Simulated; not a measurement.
**Run report: ZnO$_{2}$F$_{2}$, single-point calculation**

ZnO$_{2}$F$_{2}$ (R-3m, 5 atoms in the cell), computed with DFT PBE, scalar-relativistic, plane waves, PAW, spin-polarised.

The structure was made by swapping elements on the sites of another compound; it need not be a known phase. It belongs to a series of runs on one base structure; here: NaSn2As2 type (R-3m, No. 166). Figures and captions count atoms from 1; the log counts them from 0 in places.

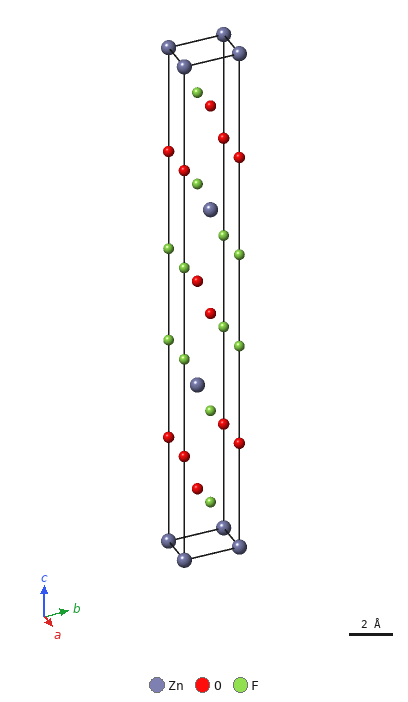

Figure 1. The input geometry (ball-and-stick view of the cell 3 times as large as that of the calculation, set on its symmetry axes, seen slightly off an axis).

Input
```yaml
crystal:
  lattice:
    - [1.7355089311, 1.0019965485, 7.9658887617]
    - [-1.7355089311, 1.0019965485, 7.9658887617]
    - [0.0, -2.0039930972, 7.9658887617]
  atoms:
    - { symbol: Zn, position: [0.0, 0.0, 0.0] }
    - { symbol: O, position: [0.2103, 0.2103, 0.2103], spin: 1.0 }
    - { symbol: O, position: [0.7897, 0.7897, 0.7897], spin: 1.0 }
    - { symbol: F, position: [0.4074, 0.4074, 0.4074], spin: 1.0 }
    - { symbol: F, position: [0.5926, 0.5926, 0.5926], spin: 1.0 }
basis:
  ecutwfc: 420
kpoints:
  mp_grid: { grid: [6, 6, 6] }
hamiltonian:
  xc: pbe
scf:
  occupations: { method: gaussian, width: 0.1 }
  lower_state_search: "off"
output:
  forces: true
  stress: true
  eigenvalues: true
  populations: true
magnetization:
  spin_polarized: true
```

Hardware: 1 thread of Arm Neoverse V1, 24 GiB of memory available, shared host.

Launch command:
```bash
dft run input.yaml --threads 1 --pin off --max-ram 2560MiB --backend cpu --events-out ev --progress --plain --runs-dir out
```

The program's output
```
basis.fft_grid_basis auto: the FFT boxes are laid along the combinations [[1, 0, -1], [0, 1, -1], [0, 0, 1]] of the cell's own vectors, 3.471, 3.471 and 8.214 Å long. The dense box has 24×24×60 points. Along the cell's own vectors, as sized, it would have 60×60×60, 6.25 times as many. Of the 12 symmetry operations that the crystal satisfies within crystal.symmetry.tolerance (time reversal apart; of a slab, those that keep its plane) the dense box along the cell's own vectors carries 12, and the one as laid loses 8 of those. basis.fft_grid_basis: typed keeps the cell's own vectors: state it where this run's energies or levels are differenced outside the engine with another run's, or held beside a run that keeps those vectors.
Engine: dft, aarch64-unknown-linux-gnu
Pseudopotentials: kind: paw
Pseudopotential: Zn, paw, valence charge 12, recommended cutoff 420 eV (normal), Zn.paw
Pseudopotential: O, paw, valence charge 6, recommended cutoff 420 eV (normal), O.paw
Pseudopotential: F, paw, valence charge 7, recommended cutoff 420 eV (normal), F.paw
Functional definition: PBE
  parameter kappa = 0.804
  parameter beta = 0.06672455060314922
  exchange = pbe_x(kappa = kappa, mu = beta*pi^2/3)
  correlation = pbe_c(beta = beta)
Crystal: 5 atoms, lattice volume = 83.115 Å³
Basis set: ecut = 420 eV, 1593 PW (Γ), FFT grids on a1−a3, a2−a3, a3, exchange–correlation on 48×48×120 points (8 copies of the dense FFT grid, shifted against one another)
Bands: 26, of which v1, the nominal top of the filled ones, is band 19 counted from 1 (18 counted from 0)
Symmetry: 12 space group operations
Space group: R-3m (ITA 166), of the structure as read, at distance tolerance 4.4e-5 Å
Magnetic group: BNS 166.97 (UNI 1327), of the structure as read, at distance tolerance 4.4e-5 Å
k-points: 32 of 216
Non-local potential: Zn, projectors of the file, l = 0: 2, l = 1: 2, l = 2: 3, l = 3: 1
Non-local potential: O, projectors of the file, l = 0: 2, l = 1: 2, l = 2: 1
Non-local potential: F, projectors of the file, l = 0: 2, l = 1: 2, l = 2: 1
PAW form: soft (Blöchl's): semilocal exchange-correlation on the pseudo side does not see the compensation charge
PAW one-centre angular grid: Zn, 590 points (default); XC on 64 Gauss nodes
PAW one-centre angular grid: O, 110 points (default); XC on 64 Gauss nodes
PAW one-centre angular grid: F, 110 points (default); XC on 64 Gauss nodes
Starting moments: Σ|m| = 4 μB on 4 of 5 sites
Initial wavefunctions: pseudopotential atomic-orbital guess
Functional: x = pbe(κ = 0.804, μ = 0.2195149727645171), c = pbe(β = 0.06672455060314922)
SCF iter   1: F=—  HF=-6062.888563 eV  |F-HF|=—  |Δ(HF+E_count)|=         —  Δρ=1.67e-1 (↑1.16e-1 ↓1.67e-1)  dr2=7.88e1  dr2_m=7.20e-1  M=4.039 μB ∫|m|=4.288 μB  β_m=0.30  ethr=3.10e-3  ⟨swp⟩=5.8  Hψ=7190  notcnv=0
preconditioner: auto → Kerker (q_TF=auto, 2.395 Å⁻¹)  [metal: Δε(μ)=0.008 eV  Ē_g=12.908 eV  σ=0.100 eV  W_gap=0.05  n_scr=24 (ndim 8)  ℏωp=25.1 eV  f_vac=0.128  D(μ)=2.62/eV (n_scr^D=24)]
spin=Collinear: Kerker preconditioning applied to the charge; magnetization (m = ρ↑ − ρ↓) channel mixes plain (no charge-response kernel on spin).
SCF iter   2: F=—  HF=-6058.501738 eV  |F-HF|=—  |Δ(HF+E_count)|=    4.39e0  Δρ=1.56e-1 (↑3.89e-2 ↓1.56e-1)  dr2=1.98e1  dr2_m=5.34e0  M=5.016 μB ∫|m|=5.105 μB  β_m=0.30  ethr=3.10e-3  ⟨swp⟩=3.3  Hψ=4211  notcnv=0  defer=68
SCF iter   3: F=—  HF=-6057.087918 eV  |F-HF|=—  |Δ(HF+E_count)|=    1.41e0  Δρ=8.42e-2 (↑3.50e-2 ↓8.42e-2)  dr2=3.43e0  dr2_m=2.25e0  M=4.823 μB ∫|m|=4.934 μB  β_m=0.30  ethr=3.10e-3  ⟨swp⟩=2.7  Hψ=3722  notcnv=0  defer=98
SCF iter   4: F=—  HF=-6056.966930 eV  |F-HF|=—  |Δ(HF+E_count)|=   1.21e-1  Δρ=4.53e-2 (↑4.53e-2 ↓1.34e-2)  dr2=2.91e0  dr2_m=3.38e-1  M=4.200 μB ∫|m|=4.479 μB  β_m=0.30  ethr=3.10e-3  ⟨swp⟩=2.4  Hψ=3724  notcnv=0  defer=108
SCF iter   5: F=—  HF=-6056.766603 eV  |F-HF|=—  |Δ(HF+E_count)|=   2.00e-1  Δρ=3.29e-2 (↑2.75e-2 ↓3.29e-2)  dr2=2.05e-1  dr2_m=6.70e-1  M=4.390 μB ∫|m|=4.649 μB  β_m=0.30  ethr=3.10e-3  ⟨swp⟩=2.6  Hψ=2980  notcnv=0  defer=83
SCF iter   6: F=—  HF=-6056.928135 eV  |F-HF|=—  |Δ(HF+E_count)|=   1.62e-1  Δρ=3.72e-2 (↑1.68e-2 ↓3.72e-2)  dr2=4.55e-1  dr2_m=5.33e-1  M=4.546 μB ∫|m|=4.771 μB  β_m=0.30  ethr=5.39e-4  ⟨swp⟩=2.0  Hψ=3256  notcnv=0  defer=79
SCF iter   7: F=—  HF=-6056.968314 eV  |F-HF|=—  |Δ(HF+E_count)|=   4.02e-2  Δρ=1.72e-2 (↑1.72e-2 ↓1.60e-2)  dr2=2.18e-2  dr2_m=2.03e-1  M=4.404 μB ∫|m|=4.675 μB  β_m=0.30  ethr=5.39e-4  ⟨swp⟩=2.3  Hψ=2789  notcnv=0  defer=79
Mixer restart at iter 7: flushing history
spin-set hold released at iteration 7 (site moments contracting): the magnetisation degrees of freedom join the quasi-Newton model from the next iteration; the mixer history was flushed
SCF iter   8: F=—  HF=-6057.002494 eV  |F-HF|=—  |Δ(HF+E_count)|=   3.42e-2  Δρ=1.53e-2 (↑1.23e-2 ↓1.53e-2)  dr2=2.15e-2  dr2_m=1.42e-1  M=4.415 μB ∫|m|=4.688 μB  β_m=0.65  ethr=5.74e-5  ⟨swp⟩=2.0  Hψ=3216  notcnv=0  defer=82
SCF iter   9: F=—  HF=-6057.067112 eV  |F-HF|=—  |Δ(HF+E_count)|=   6.46e-2  Δρ=7.35e-3 (↑7.35e-3 ↓5.01e-3)  dr2=7.66e-2  dr2_m=3.85e-3  M=4.389 μB ∫|m|=4.635 μB  β_m=0.60  ethr=5.66e-5  ⟨swp⟩=2.1  Hψ=3015  notcnv=0  defer=82
SCF iter  10: F=—  HF=-6057.061258 eV  |F-HF|=—  |Δ(HF+E_count)|=   5.85e-3  Δρ=2.46e-3 (↑9.68e-4 ↓2.46e-3)  dr2=5.09e-3  dr2_m=1.34e-3  M=4.391 μB ∫|m|=4.650 μB  β_m=0.80  ethr=5.66e-5  ⟨swp⟩=2.4  Hψ=3187  notcnv=0  defer=82
SCF iter  11: F=—  HF=-6057.063128 eV  |F-HF|=—  |Δ(HF+E_count)|=   1.87e-3  Δρ=1.12e-3 (↑6.96e-4 ↓1.12e-3)  dr2=1.27e-3  dr2_m=1.76e-4  M=4.389 μB ∫|m|=4.634 μB  β_m=0.68  ethr=1.34e-5  ⟨swp⟩=2.0  Hψ=2656  notcnv=0  defer=85
SCF iter  12: F=—  HF=-6057.062516 eV  |F-HF|=—  |Δ(HF+E_count)|=   6.12e-4  Δρ=5.10e-4 (↑2.30e-4 ↓5.10e-4)  dr2=3.23e-4  dr2_m=6.11e-5  M=4.389 μB ∫|m|=4.631 μB  β_m=0.78  ethr=3.35e-6  ⟨swp⟩=2.2  Hψ=2575  notcnv=0  defer=85
SCF iter  13: F=—  HF=-6057.062571 eV  |F-HF|=—  |Δ(HF+E_count)|=   5.53e-5  Δρ=1.89e-4 (↑1.46e-4 ↓1.89e-4)  dr2=5.27e-5  dr2_m=1.01e-5  M=4.389 μB ∫|m|=4.626 μB  β_m=0.89  ethr=8.49e-7  ⟨swp⟩=2.6  Hψ=2610  notcnv=0  defer=85
SCF iter  14: F=—  HF=-6057.062359 eV  |F-HF|=—  |Δ(HF+E_count)|=   2.12e-4  Δρ=7.76e-5 (↑7.27e-5 ↓7.76e-5)  dr2=2.39e-5  dr2_m=3.73e-7  M=4.389 μB ∫|m|=4.626 μB  β_m=0.85  ethr=1.39e-7  ⟨swp⟩=2.0  Hψ=2677  notcnv=0  defer=85
SCF iter  15: F=—  HF=-6057.062359 eV  |F-HF|=—  |Δ(HF+E_count)|=   2.65e-7  Δρ=3.45e-5 (↑2.04e-5 ↓3.45e-5)  dr2=5.35e-6  dr2_m=1.55e-7  M=4.389 μB ∫|m|=4.625 μB  β_m=0.92  ethr=6.29e-8  ⟨swp⟩=2.4  Hψ=2625  notcnv=0  defer=85
SCF iter  16: F=—  HF=-6057.062363 eV  |F-HF|=—  |Δ(HF+E_count)|=   3.37e-6  Δρ=2.34e-5 (↑9.13e-6 ↓2.34e-5)  dr2=2.71e-6  dr2_m=6.59e-8  M=4.389 μB ∫|m|=4.625 μB  β_m=0.96  ethr=1.41e-8  ⟨swp⟩=2.4  Hψ=2541  notcnv=0  defer=85
SCF iter  17: F=—  HF=-6057.062363 eV  |F-HF|=—  |Δ(HF+E_count)|=   2.33e-8  Δρ=6.93e-6 (↑5.43e-6 ↓6.93e-6)  dr2=3.22e-7  dr2_m=3.74e-9  M=4.389 μB ∫|m|=4.625 μB  β_m=0.98  ethr=7.13e-9  ⟨swp⟩=1.5  Hψ=1658  notcnv=0  defer=85
iter 18 met the thresholds in force, and the SCF goes on: an eigenvalue changes by 0.70 meV, over its tolerance of 0.50 meV (output.eigenvalues, Limitations)
SCF iter  18: F=-6057.062363 eV  HF=-6057.062363 eV  |F-HF|=3.92e-8  |Δ(HF+E_count)|=   6.25e-9  Δρ=6.67e-6 (↑2.51e-6 ↓6.67e-6)  dr2=5.56e-8  dr2_m=4.35e-9  M=4.389 μB ∫|m|=4.625 μB  β_m=0.92  ethr=2.63e-10  ⟨swp⟩=6.8  Hψ=5894  notcnv=0
SCF iter  19: F=-6057.062363 eV  HF=-6057.062363 eV  |F-HF|=2.82e-9  |Δ(HF+E_count)|=  7.21e-10  Δρ=1.32e-6 (↑7.89e-7 ↓1.32e-6)  dr2=4.83e-9  dr2_m=1.05e-10  M=4.389 μB ∫|m|=4.625 μB  ethr=1.46e-10  ⟨swp⟩=1.1  Hψ=4826  notcnv=0
SCF 1 converged in 19 iterations: F = -6057.062363 eV  dr2 = 4.83e-9
  greatest PAW one-centre occupation: 0.990 electrons in one spin orbital (limit 2), on the Zn atom at site 0 (counted from 0), in its partial waves of l = 2
```

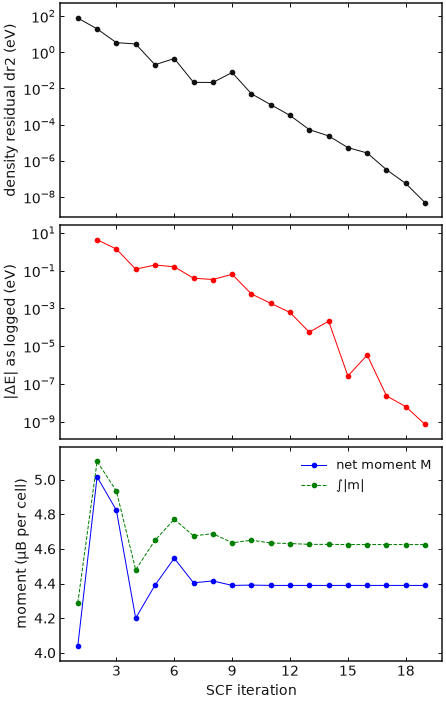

Figure 2. Convergence of the self-consistent field: density residual dr2, size of the energy change and magnetic moment against the SCF iteration. The residual falls unevenly and jumps up by a factor of two or more 2 times on the way down. The net moment goes from 4.0 to 4.4 μB per cell.

```
SCF converged after 19 iterations
an eigenvalue changed by more than its tolerance at an iteration that met the thresholds in force, so the SCF went on 1 time: the last check found none over its tolerance
Magnetization: 4.3894 μB (21.1947 up, 16.8053 down)
Absolute magnetization: 4.6209 μB (∫|ρ↑−ρ↓|, with the PAW one-centre terms)
Spin contamination: 0.1286 ħ² per cell (⟨S²⟩ above its minimum at these occupations)
Per-site moments (μB) at R_I (Å): [(-0.0467742037124128, 1.1029235551218444), (1.90769091986955, 0.9572605122832756), (1.9076909198695482, 0.9572605122832752), (0.22255393080172636, 0.9572605122832752), (0.22255393080172642, 0.9572605122832756)]
Free energy (F): -6057.062363 eV
Harris-Foulkes:  -6057.062363 eV  (|F-HF|=2.82e-9)
Internal energy: -6057.044733 eV  (E = F + TS)
E sigma→0 (E₀):  -6057.053548 eV
Entropy (-TS):   -0.017630 eV (-3.526 meV/atom)
Fermi energy:    0.723854 eV
--- Per-component energies (eV) ---
  E_band       = -246.071137
  E_kinetic    = 860.583856
  E_local      = -4000.553993  (includes V_loc(G=0)·N_el)
  E_nonlocal   = 866.848956
  E_hartree    = 1529.528355
  E_xc         = -430.217179
  E_vxc        = -425.510804  (∫ρ·V_xc dr)
  E_paw        = -2546.761504  (= ΣΔE_a)
  E_vpaw       = -606.502629  (= ΣTr[D̂ρ^β])
  E_aug_tail   = 0.008045  (compensation charges beyond the density's cutoff)
  E_ewald      = -2336.481269
  E_smearing   = -0.017630  (= −TS)
  E_closure    = -0.000000  (closes the sum)
  Σ components = -6057.062363   (vs F -6057.062363, Δ=0.00e0)
--- Forces (eV/Å), atoms counted from 1 ---
  atom   1  Zn    -0.00000000    -0.00000000     0.00000000
  atom   2  O      0.00000000     0.00000000    -0.49825994
  atom   3  O      0.00000000    -0.00000000     0.49825994
  atom   4  F      0.00000000     0.00000000    -1.99953954
  atom   5  F      0.00000000    -0.00000000     1.99953954
  max |Σ_I F_I| component: 9.20e-31 eV/Å
--- Stress (GPa, compression-positive) ---
       -5.365281       0.000000       0.000000
        0.000000      -5.365281       0.000000
        0.000000       0.000000     -13.294835
  P = ⅓ Tr σ = -8.0085 GPa (-80.085 kbar)
--- Band table (eV; the first three rows and the last of 64) ---
  k-point 0 ↑: bands = ["-20.9950", "-20.9564", "-17.6771", "-17.3107", "-5.8892", "-5.8892", "-5.8738", "-5.7223", "-5.7223", "-3.8880", "-2.9375", "-2.9375", "-2.8119", "-2.8119", "-2.7404", "-2.3946", "-1.7410", "-1.5030", "-1.5030", "-1.4412", "-1.4412", "0.1375", "6.2793", "9.8520", "11.5237", "11.5237"]
  k-point 1 ↑: bands = ["-20.9471", "-20.9160", "-17.6730", "-17.3495", "-5.9093", "-5.8510", "-5.8204", "-5.7485", "-5.7331", "-3.9458", "-3.1902", "-3.0941", "-2.9773", "-2.8858", "-2.6276", "-2.3027", "-1.9410", "-1.5982", "-1.4870", "-1.3232", "-1.1808", "0.4675", "6.6921", "8.9998", "10.3497", "10.7424"]
  k-point 2 ↑: bands = ["-20.8479", "-20.8330", "-17.6554", "-17.4422", "-5.9537", "-5.8063", "-5.7760", "-5.7510", "-5.7358", "-4.0839", "-3.4530", "-3.3049", "-3.2152", "-3.0874", "-2.8485", "-2.3012", "-1.8119", "-1.3679", "-1.2815", "-1.2241", "-1.0662", "1.1489", "5.7408", "7.7075", "9.7094", "11.5533"]
  k-point 31 ↓: bands = ["-20.5292", "-20.5092", "-14.3067", "-13.8183", "-5.9086", "-5.9086", "-5.8975", "-5.7378", "-5.7378", "-3.7875", "-1.9739", "-1.6825", "-1.6825", "-1.6350", "-1.6350", "-0.2035", "-0.1206", "1.3118", "1.3118", "1.4353", "1.6413", "1.6413", "6.1565", "11.4184", "11.4184", "11.5735"]
--- Löwdin populations: 5 sites ---
  site symbol       q [e]    m [muB]
     0     Zn     10.9490    -0.1013
     1      O      5.9430     2.0325
     2      O      5.9430     2.0325
     3      F      7.5002     0.2169
     4      F      7.5002     0.2169
  spilling = 0.004335 (of n_electrons = 38.000000)
```

File populations.tsv
```
# site	symbol	l	j	q_up	q_dn
# orbitals = lowdin
# n_electrons = 38.000000
# spilling = 0.004335
0	Zn	0_4S	-	0.425505	0.527545
0	Zn	2_3D	-	4.998321	4.997591
1	O	0_2S	-	0.999533	0.998845
1	O	1_2P	-	2.988186	0.956397
2	O	0_2S	-	0.999533	0.998845
2	O	1_2P	-	2.988186	0.956397
3	F	0_2S	-	0.997947	0.995332
3	F	1_2P	-	2.860603	2.646313
4	F	0_2S	-	0.997947	0.995332
4	F	1_2P	-	2.860603	2.646313
```

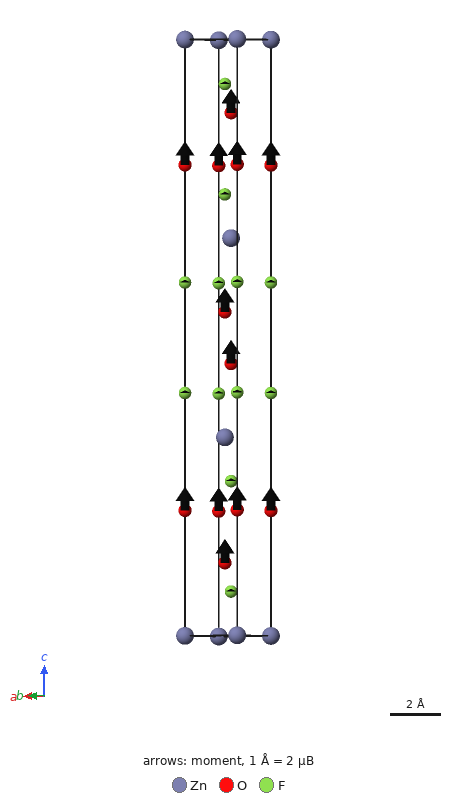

Figure 3. Magnetic moments of the sites as black arrows (ball-and-stick view of the cell 3 times as large as that of the calculation, set on its symmetry axes, seen at an oblique angle); small moments hardly show. The run is collinear, so the axis drawn is arbitrary. Site moments: O2, O3 (1.91 μB); F4, F5 (0.22 μB). They are counted near the atoms and needn't add up to the moment of the cell. Atoms are counted from 1 in the order of the input.

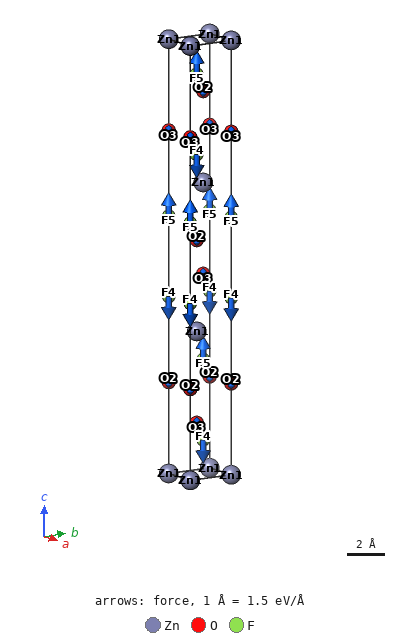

Figure 4. Forces on the atoms as blue arrows (ball-and-stick view of the cell 3 times as large as that of the calculation, set on its symmetry axes, seen slightly off an axis; atoms are numbered from 1 in the order of the input). The largest act on F4, F5 (2.00 eV/Å). The geometry is not a stationary point of this energy.

Results in brief

| quantity | value |
| --- | --- |
| outcome | converged |
| space group (tolerance 0.01 Å) | R-3m (166) |
| electrons treated | 38 |
| free energy | −6057.0624 eV |
| Fermi energy | 0.724 eV |
| gap on the k-point mesh | none (metallic) |
| net moment of the cell | 4.39 μB |
| integrated absolute moment | 4.62 μB |
| pressure | −8.01 GPa |
| largest force (length of the vector) | 2.000 eV/Å |
| wall time | 15 s |
| peak memory | 0.41 GiB |
